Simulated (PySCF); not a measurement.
Input file:

```
{"job": {"kind": "epr", "basis": "pcH-1"}, "charge": 0, "multiplicity": 2}
C     -3.252860     0.239204    -0.320868
C     -1.869428    -0.384320    -0.429873
C     -0.966791     0.056262     0.746324
C      0.361145    -0.563903     0.653120
C      1.503287     0.187611     0.242185
O      1.519977     1.380129    -0.013555
O      2.617143    -0.591764     0.156697
C      3.790652     0.073283    -0.269820
H     -3.754959    -0.092247     0.585573
H     -3.182453     1.324148    -0.299794
H     -3.860816    -0.048713    -1.175768
H     -1.950395    -1.472892    -0.432273
H     -1.395838    -0.075595    -1.362683
H     -0.859423     1.141818     0.724842
H     -1.461882    -0.247891     1.673434
H      0.484733    -1.622322     0.813822
H      3.998912     0.932086     0.372899
H      3.673824     0.429547    -1.296592
H      4.595367    -0.655188    -0.210325
```

Launched as:

```sh
OMP_NUM_THREADS=1 python probes_run.py task.json out
```

Geometry: GFN2-xTB.

These are results of PySCF, UKS B3LYP, pcH-1 on C H O, non-relativistic, mean-field spin-orbit, GIAO, not measurements.

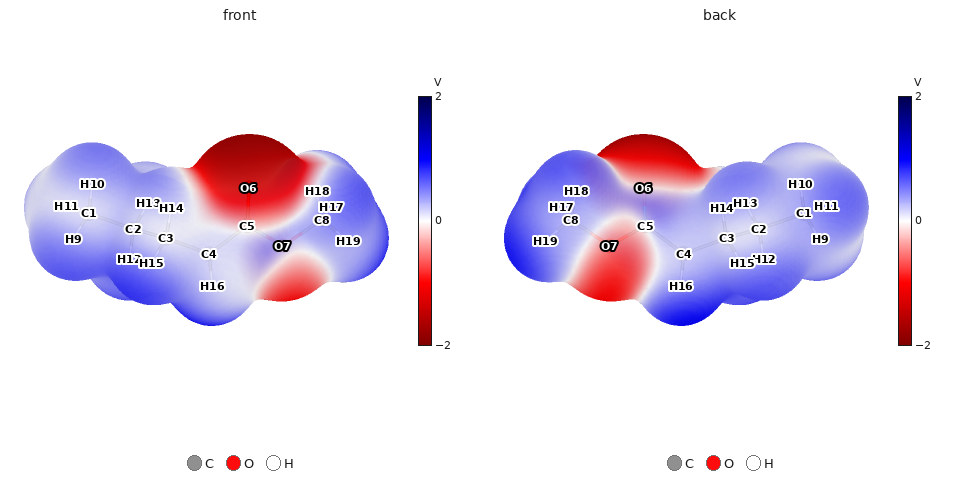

C$_{6}$H$_{11}$O$_{2}$ (SMILES CCC[CH]C(=O)OC) (doublet). The electrostatic potential painted on the density surface at 0.002 e/bohr³, seen from the front and from behind; red is negative and blue positive.

> Which sites attract a positive test charge, and which a negative one?

A positive charge is drawn to the negative regions and a negative charge to the positive ones. The most negative region (about −1.8 V) lies over O6, the most positive (about +1.0 V) over H16. O6 is a likely acceptor of a hydrogen bond.

Cost: the PySCF run behind this (19 atoms in its input) took 2.4 min of wall time on one thread of Arm Neoverse N1, with a peak memory of 0.98 GiB. The host was shared with other jobs.
